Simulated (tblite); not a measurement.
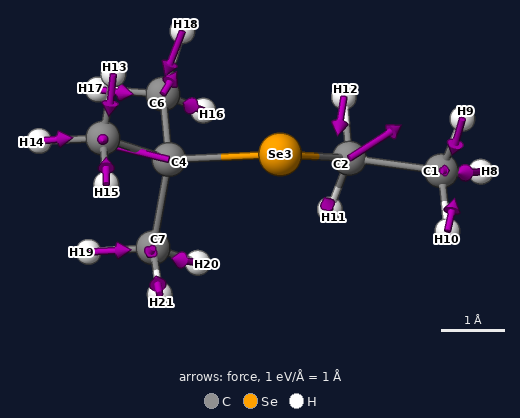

Starting geometry of C6H14Se with the computed forces as purple arrows. Style: ball-and-stick. Shown at a tilt.

Computed with GFN2-xTB geometry optimisation, gas phase (tblite 0.8.0). 

### What follows when this structure is relaxed?

It isn't relaxed: the largest force vector, on a C atom, is 1.23 eV/Å. The final displacements follow the starting forces only in part (cosine between the two patterns 0.38). The largest move after the best rigid fit is that of an H atom, 0.11 Å. By element the largest moves are H 0.11 Å, C 0.08 Å, Se 0.06 Å. Among the contacts that change: C–Se 1.989 → 2.032 Å, C–H 1.117 → 1.091 Å, C–Se 1.954 → 1.978 Å, C–C 1.546 → 1.524 Å. Bond angles that change, for instance: C–Se–C 97.7° → 101.3°, Se–C–H 111.2° → 107.5°, C–C–H 108.3° → 110.9°. After 42 geometry steps the energy has fallen by 15.4 kJ/mol.

The GFN2-xTB geometry optimisation behind this (21 atoms in its input) took 0.46 s on one thread of Arm Neoverse N1, with a peak memory of 0.18 GiB. The host was shared with other jobs.
